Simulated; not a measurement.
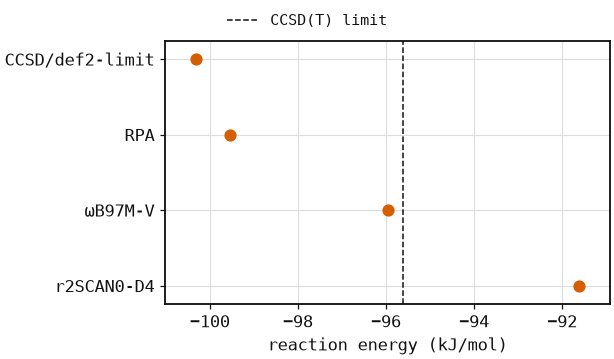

Electronic reaction energy of CH₈S₂Si₂ ([SiH3][SiH2]SCS) + InH₃O₃ ([OH][In]([OH])[OH]) → InSiH₅O₃ ([OH][In]([OH])[O][SiH3]) + CH₆S₂Si ([SiH3]SCS) (SMILES in brackets) at several levels (functionals in def2-TZVPP unless a basis is named), isolated molecules at PBE0-D4 triple-zeta geometries, minima by their frequencies, no zero-point or thermal terms. The line is frozen-core CCSD(T) at the basis limit (MP2 extrapolated from triple and quadruple zeta, plus CCSD(T) less MP2 in a smaller set). RPA holds a correlation term that converges slowly with the basis, so part of the distance to the limit is basis error. Core potentials past Kr.

### Which level comes closest to the line (CCSD(T) limit), and which misses most?

Closest ωB97M-V (−95.9 kJ/mol), against −95.6 kJ/mol; farthest CCSD/def2-limit (−100.3 kJ/mol).

### What range do the values span, the line included?

From −100.3 kJ/mol (CCSD/def2-limit) to −91.6 kJ/mol (r2SCAN0-D4).

Known limits of this run: outer-core shells are correlated without core-valence functions, which makes the correlated values less sure; spin-orbit coupling is left out, and with In it can shift these values; one conformer of each flexible molecule.
